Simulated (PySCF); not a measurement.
## C5H5Hf: a changed input and its effect

System: C5H5Hf, charge +3.
Method of run A: RKS PBE0, Hf def2-SVP with ECP60, C def2-SVP, H def2-SVP; non-relativistic Hamiltonian with a scalar-relativistic core potential; density fitting (PySCF 2.14.0).

Text and figures count atoms from 1; the logs count them from 0 in places.

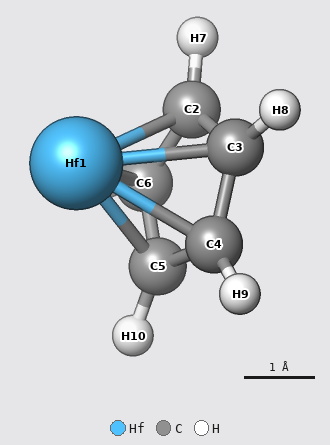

Figure 1. The input geometry (ball-and-stick view, seen at a tilt; atoms are numbered from 1 in the order of the input). Sticks mark near contacts. Bond lengths as drawn: C–C 1.42 Å, C–H 1.09 Å and C–Hf 2.30 Å.

Input file, run A:
```python
mol = gto.M(atom='''
Hf     0.00000     0.00000     0.00000
C      1.21000     0.00000     1.95600
C      0.37390     1.15080     1.95600
C     -0.97890     0.71120     1.95600
C     -0.97890    -0.71120     1.95600
C      0.37390    -1.15080     1.95600
H      2.30000     0.00000     2.00600
H      0.71070     2.18740     2.00600
H     -1.86070     1.35190     2.00600
H     -1.86070    -1.35190     2.00600
H      0.71070    -2.18740     2.00600''',
    basis={'Hf': 'def2-SVP', 'C': 'def2-SVP', 'H': 'def2-SVP'},
    ecp={'Hf': 'def2-SVP'},
    charge=3, spin=0)
mf = dft.RKS(mol, xc='PBE0')
mf.grids.atom_grid = (50, 194)  # f atoms: at least (60, 302), unpruned
mf = mf.density_fit()  # Hf def2-universal-JKFIT, C def2-universal-JKFIT, H def2-universal-JKFIT
mf.conv_tol = 1e-08; mf.max_cycle = 55
mf.kernel(dm0)
```

The script is an equivalent of the set-up of the self-consistent field. The run itself was carried out by a driver, which started from the orbitals of the step before it where there was one and computed the further properties.

Command:
```bash
OMP_NUM_THREADS=2 python <driver script>
```

Hardware: 2 threads of Arm Neoverse V1, 24 GiB of memory available, shared host.

Output (run A):
```
init E= -236.93219239363
  HOMO = -1.08149554248484  LUMO = -0.886147284592401  gap/eV = 5.31570
cycle= 1 E= -239.231462648398  delta_E= -2.3  |g|= 1.38  |ddm|= 4.62
cycle= 2 E= -227.577698410367  delta_E= 11.7  |g|= 6.16  |ddm|= 6.09
  HOMO = -0.79469727482975  LUMO = -0.63830671634608  gap/eV = 4.25560
cycle= 3 E= -239.596508257882  delta_E=  -12  |g|= 0.749  |ddm|=  5.6
  HOMO = -0.911497273796541  LUMO = -0.801374921959082  gap/eV = 2.99658
cycle= 4 E= -239.71166559894  delta_E= -0.115  |g|= 0.385  |ddm|= 1.45
  HOMO = -0.904147104594299  LUMO = -0.755315681745511  gap/eV = 4.04991
cycle= 5 E= -239.756809189713  delta_E= -0.0451  |g|= 0.0471  |ddm|= 0.456
  HOMO = -0.902434752204761  LUMO = -0.746759473225763  gap/eV = 4.23614
cycle= 6 E= -239.75728128113  delta_E= -0.000472  |g|= 0.0337  |ddm|= 0.0964
  HOMO = -0.902926142640992  LUMO = -0.746532782764723  gap/eV = 4.25568
cycle= 7 E= -239.757582843129  delta_E= -0.000302  |g|= 0.00443  |ddm|= 0.0463
  HOMO = -0.903233567890662  LUMO = -0.746767072831783  gap/eV = 4.25767
cycle= 8 E= -239.757587851887  delta_E= -5.01e-06  |g|= 0.000556  |ddm|= 0.00657
  HOMO = -0.903233573111633  LUMO = -0.746838761062783  gap/eV = 4.25572
cycle= 9 E= -239.757587944263  delta_E= -9.24e-08  |g|= 6.81e-05  |ddm|= 0.000892
  HOMO = -0.903230840920234  LUMO = -0.746838658305485  gap/eV = 4.25565
cycle= 10 E= -239.757587945855  delta_E= -1.59e-09  |g|= 1.93e-05  |ddm|= 0.000151
  HOMO = -0.903230432688808  LUMO = -0.746835599876546  gap/eV = 4.25572
Extra cycle  E= -239.757587945792  delta_E= 6.25e-11  |g|= 2.77e-05  |ddm|= 5.96e-05
converged SCF energy = -239.757587945792
```

For run B the input was changed thus:
```diff
-Hf     0.00000     0.00000     0.00000
-C      1.21000     0.00000     1.95600
-C      0.37390     1.15080     1.95600
-C     -0.97890     0.71120     1.95600
-C     -0.97890    -0.71120     1.95600
-C      0.37390    -1.15080     1.95600
-H      2.30000     0.00000     2.00600
-H      0.71070     2.18740     2.00600
-H     -1.86070     1.35190     2.00600
-H     -1.86070    -1.35190     2.00600
-H      0.71070    -2.18740     2.00600''',
+Hf     0.00000     0.00000    -0.54343
+C      1.21973    -0.00000     1.50258
+C      0.37692     1.16003     1.50258
+C     -0.98678     0.71694     1.50258
+C     -0.98679    -0.71694     1.50258
+C      0.37691    -1.16004     1.50258
+H      2.32500    -0.00001     1.51486
+H      0.71847     2.21121     1.51486
+H     -1.88096     1.36661     1.51486
+H     -1.88097    -1.36660     1.51486
+H      0.71846    -2.21121     1.51486''',
```

Predict how the results change.

With the same method and basis, run B lies 3.7 kcal/mol lower. The HOMO goes from −24.58 to −24.27 eV. The LUMO goes from −20.32 to −20.14 eV. The number of SCF iterations is the same.

Output (run B):
```
init E= -236.82759518708
  HOMO = -1.05924008797563  LUMO = -0.865366133448165  gap/eV = 5.27558
cycle= 1 E= -239.238244971931  delta_E= -2.41  |g|= 1.35  |ddm|= 4.52
cycle= 2 E= -224.798395416966  delta_E= 14.4  |g|= 6.33  |ddm|= 6.49
  HOMO = -0.788391227153494  LUMO = -0.629220539549121  gap/eV = 4.33126
cycle= 3 E= -239.602071965549  delta_E= -14.8  |g|= 0.719  |ddm|= 6.03
  HOMO = -0.904113114186202  LUMO = -0.796033690003491  gap/eV = 2.94099
cycle= 4 E= -239.721812949758  delta_E= -0.12  |g|= 0.362  |ddm|= 1.48
  HOMO = -0.892600192530018  LUMO = -0.750649024101808  gap/eV = 3.86269
cycle= 5 E= -239.761833936971  delta_E= -0.04  |g|= 0.066  |ddm|= 0.403
  HOMO = -0.891213214595341  LUMO = -0.740813620365263  gap/eV = 4.09258
cycle= 6 E= -239.76336179473  delta_E= -0.00153  |g|= 0.0157  |ddm|= 0.0909
  HOMO = -0.891950238339783  LUMO = -0.739915205719979  gap/eV = 4.13708
cycle= 7 E= -239.763432119565  delta_E= -7.03e-05  |g|= 0.00254  |ddm|= 0.0212
  HOMO = -0.892030294816464  LUMO = -0.740107278764602  gap/eV = 4.13404
cycle= 8 E= -239.763433437541  delta_E= -1.32e-06  |g|= 0.00119  |ddm|= 0.00337
  HOMO = -0.892058653219919  LUMO = -0.740143322809618  gap/eV = 4.13383
cycle= 9 E= -239.763433796652  delta_E= -3.59e-07  |g|= 0.000113  |ddm|= 0.00126
  HOMO = -0.892053900594356  LUMO = -0.740148181896387  gap/eV = 4.13357
cycle= 10 E= -239.763433800382  delta_E= -3.73e-09  |g|= 3.43e-05  |ddm|= 0.000189
  HOMO = -0.892053566987958  LUMO = -0.74015325054902  gap/eV = 4.13342
Extra cycle  E= -239.763433799719  delta_E= 6.63e-10  |g|= 6.05e-05  |ddm|= 0.000124
converged SCF energy = -239.763433799719
```

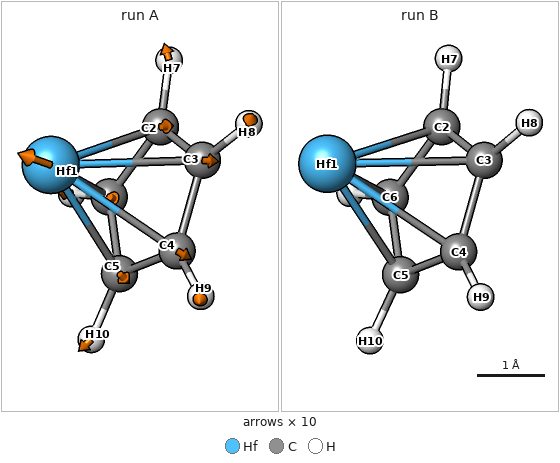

Figure 2. The two input geometries at one scale (ball-and-stick view, seen at a tilt). The orange arrows on the first give the shifts of the atoms after the best rigid fit, magnified 10 times. The largest move after the best rigid fit is that of the Hf atom, 0.065 Å. Largest moves by element: Hf 0.065 Å, H 0.028 Å, C 0.027 Å. Among the contacts that change: C–Hf 2.300 → 2.382 Å, C–H 1.091 → 1.105 Å, C–C 1.422 → 1.434 Å.

The two runs side by side:

```tsv
quantity	run A	run B
outcome	converged	converged
total energy (hartree)	−239.757588	−239.763434
HOMO (eV)	−24.58	−24.27
LUMO (eV)	−20.32	−20.14
SCF iterations	10	10
basis functions	127	127
wall time (shared host)	4.8 s	3.4 s
```
